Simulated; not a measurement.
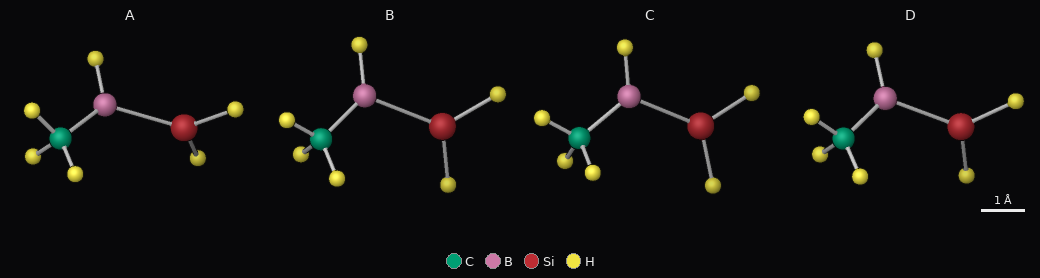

4 geometries from one relaxation of CH6BSi (charge +1), in shuffled order. Style: ball-and-stick. Shown at a tilt.

Method: RKS PBE0-D4/def2-TZVP. Settings: force threshold 0.005 eV/Å; at most 200 steps.

Q: Order the frames from highest to lowest energy.

A: C, B, D, A. They are steps 0, 6, 9, 19, at +8.20 kcal/mol, +4.18 kcal/mol, +1.76 kcal/mol relative to the last. The energy falls by 8.20 kcal/mol in 18 accepted moves (19 points after the start). The largest force component goes from 1.2 to 0.0043 eV/Å. The line search rejected the trial step at point 13 of the run, counted from 0. An H atom moves most after the best rigid fit: 1.19 Å. Largest moves by element: H 1.19 Å, B 0.34 Å, C 0.21 Å, Si 0.09 Å. Near-neighbour distances that change, for instance: B–H 1.174 → 1.204 Å, B–C 1.551 → 1.528 Å, B–Si 1.983 → 2.002 Å, C–H 1.095 → 1.109 Å. Bond angles that change, for instance: Si–B–H 119.0° → 107.6°, B–C–H 111.6° → 102.5°, C–B–Si 120.1° → 128.9°. Among other motions, groups turn about B–Si by about 85°, B–C by about 40°. The run took 41 s on 2 threads of Arm Neoverse V2, with other jobs on the host.
